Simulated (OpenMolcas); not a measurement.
# BCl2 (SMILES Cl[B]Cl) at 6 levels

Wanted: a comparison of 6 runs (UHF/STO-3G, UB3LYP/6-31G*, U-r2SCAN/def2-TZVP, UB3LYP/def2-TZVP, UPBE0/def2-TZVP, UTPSS/def2-TZVP) of BCl2. 

The calculation is run with OpenMolcas 26.06.

### Step 1. The molecule

The species is BCl2 (3 atoms), meant as a doublet with charge 0. As SMILES, `Cl[B]Cl`. The B2–Cl3 distance was set to 2.579 Å, away from the relaxed value.

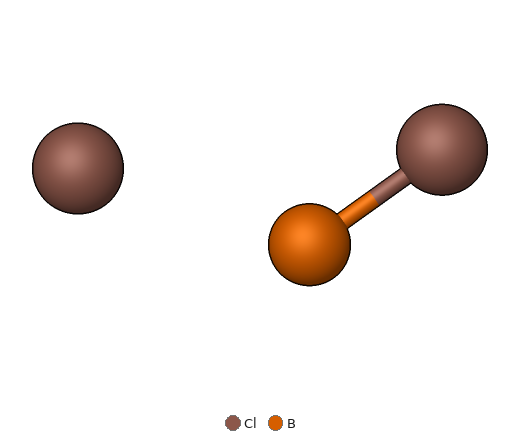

The structure, seen from a chosen angle (chlorine brown, boron orange).

### Step 2. A single-point energy at UHF/STO-3G (run 1)

test.inp

```
&GATEWAY
 BasLib
 $CurrDir
 Coord
 3
 angstrom
 Cl       0.098814      -2.306260      -0.205288
 B       -0.736586      -0.830960      -0.492188
 Cl       0.081500       1.511100       0.213700
 Basis
 STO-3G
 Group
 NoSym

&SEWARD

&SCF
 UHF
 Spin
 2
 Thresholds
 1e-10 1e-07 1e-07 1e-05
 PrOrbitals
 1 1
```

The basis set STO-3G is read from a file made from the Basis Set Exchange's data (not shown).

The run is started by

```
export MOLCAS_MEM=1860
pymolcas test.inp > test.log
```

Log:

```text
--- Start Module: gateway ---
[...]
--- Stop Module: gateway /rc=_RC_ALL_IS_WELL_ ---
--- Start Module: seward ---
[...]
      Basis functions           23
--- Stop Module: seward /rc=_RC_ALL_IS_WELL_ ---
--- Start Module: scf ---
[...]
       Convergence after  21 Iterations
[...]
::    Total SCF energy                               -933.4213952767
[...]
      Total spin, S                                     0.6214761780
[...]
      Total electronic charge=   39.000000
      Total            charge=   -0.000000
[...]
      Dipole Moment (debye):
      Origin of the operator (angstrom)=   -0.0223   -0.4565   -0.0633
                   X= -9.8834E-01               Y= -1.3812E+00               Z= -6.9027E-01           Total=  1.8333E+00
      Quadrupole Moment (debye*angstrom):
[...]
--- Stop Module: scf /rc=_RC_ALL_IS_WELL_ ---
[...]
```

Wall time 1.9 s (1 thread of Arm Neoverse V1, shared host); peak memory 0.37 GiB.

### Step 3. A single-point energy at UB3LYP/6-31G(d) (Cartesian functions) (run 2)

input.xyz

```xyz
3

Cl     0.098814    -2.306260    -0.205288
B     -0.736586    -0.830960    -0.492188
Cl     0.081500     1.511100     0.213700
```

run.input

```
&gateway
  baslib
  $CurrDir
  coord
  input.xyz
  basis
  6-31Gs
  group
  NoSym

&seward
  gridinput
  Grid=UltraFine
  End of Grid

&scf
  uhf
  spin
  2
  ksdft
  B3LYP
  thresholds
  1e-10 1e-07 1e-07 1e-05
  prorbitals
  1 1
```

The basis set 6-31G* is read from a file made from the Basis Set Exchange's data (not shown).

The run is started by

```
export MOLCAS_MEM=1860
pymolcas run.input > run.log
```

Log:

```text
--- Start Module: gateway ---
[...]
--- Stop Module: gateway /rc=_RC_ALL_IS_WELL_ ---
--- Start Module: seward ---
[...]
      Basis functions           53
--- Stop Module: seward /rc=_RC_ALL_IS_WELL_ ---
--- Start Module: scf ---
[...]
       Convergence after  19 Iterations
[...]
::    Total KS-DFT energy                            -945.1640528338
[...]
      Total spin, S                                     0.5111047826
[...]
      Total electronic charge=   39.000000
      Total            charge=   -0.000000
[...]
      Dipole Moment (debye):
      Origin of the operator (angstrom)=   -0.0223   -0.4565   -0.0633
                   X= -5.2356E-01               Y= -4.0038E+00               Z= -7.3284E-01           Total=  4.1038E+00
      Quadrupole Moment (debye*angstrom):
[...]
--- Stop Module: scf /rc=_RC_ALL_IS_WELL_ ---
[...]
```

Wall time 12 s (1 thread of Arm Neoverse V1, shared host); peak memory 0.38 GiB.

Runs 3 to 5 aren't shown in full; the table further down has their settings and results.

### Step 4. The energy at UTPSS/def2-TZVP (run 6)

mol.input

```
* BCl2 Kohn-Sham DFT
&GATEWAY
BasLib = $CurrDir
BasisSet
Cl.def2-TZVP....
Cl1 0.098814 -2.306260 -0.205288 angstrom
Cl3 0.081500 1.511100 0.213700 angstrom
End of Basis
BasisSet
B.def2-TZVP....
B2 -0.736586 -0.830960 -0.492188 angstrom
End of Basis
&SEWARD
GridInput
Grid=UltraFine
End of Grid
&SCF
UHF
Spin = 2
KSDFT = 2
1.0 MGGA_X_TPSS
1.0 MGGA_C_TPSS
Thresholds = 1e-10 1e-07 1e-07 1e-05
PrOrbitals = 1
```

The basis set def2-TZVP is read from a file made from the Basis Set Exchange's data (not shown).

The run is started by

```
export MOLCAS_MEM=1860
pymolcas mol.input > mol.log
```

Log:

```text
--- Start Module: gateway ---
[...]
--- Stop Module: gateway /rc=_RC_ALL_IS_WELL_ ---
--- Start Module: seward ---
[...]
      Basis functions          105
--- Stop Module: seward /rc=_RC_ALL_IS_WELL_ ---
[...]
--- Start Module: scf ---
[...]
       Convergence after  19 Iterations
[...]
::    Total KS-DFT energy                            -945.2544436650
[...]
      Total spin, S                                     0.5091237012
[...]
      Total electronic charge=   39.000000
      Total            charge=   -0.000000
[...]
      Dipole Moment (debye):
      Origin of the operator (angstrom)=   -0.0223   -0.4565   -0.0633
                   X= -3.3010E-01               Y= -4.0392E+00               Z= -6.3205E-01           Total=  4.1017E+00
      Quadrupole Moment (debye*angstrom):
[...]
--- Stop Module: scf /rc=_RC_ALL_IS_WELL_ ---
[...]
```

It took 53 s on 1 thread of Arm Neoverse V1, shared host; peak memory 0.6 GiB.

### Step 5. Overview of the runs

```tsv
run	level	Cartesian functions	integration grid	energy (Eh)	dipole moment (D)	HOMO energy (eV)	LUMO energy (eV)	wall time
1	UHF/STO-3G	no	–	-933.421395	1.83	-9.44	2.40	1.9 s
2	UB3LYP/6-31G* (Cartesian functions)	yes	UltraFine	-945.164053	4.10	-7.72	-4.65	12 s
3	U-r2SCAN/def2-TZVP	no	UltraFine	-945.125989	4.30	-7.03	-4.90	54 s
4	UB3LYP/def2-TZVP	no	UltraFine	-945.235249	4.12	-7.80	-4.74	41 s
5	UPBE0/def2-TZVP	no	UltraFine	-944.858791	4.19	-8.10	-4.39	41 s
6	UTPSS/def2-TZVP	no	UltraFine	-945.254444	4.10	-6.88	-5.16	53 s
```

### Step 6. Results

| quantity | value |
| --- | --- |
| run 6: total energy | -945.25444 Eh |
| run 6: dipole moment | 4.10 D |
| run 6: HOMO energy (highest over α and β) | -6.88 eV |
| run 6: LUMO energy (lowest over α and β) | -5.16 eV |
| run 6: ⟨S²⟩ | 0.768 |

In words: The dipole moment (its size) runs from 1.83 D (UHF/STO-3G) to 4.30 D (U-r2SCAN/def2-TZVP). The two ends differ in method and basis. Totals of different functionals can't be ranked against each other. In run 1 the basis is minimal, so the values are rough. Spin contamination of the reference: run 1 ⟨S²⟩ = 1.01. All runs together took 3.4 min, the longest 54 s.
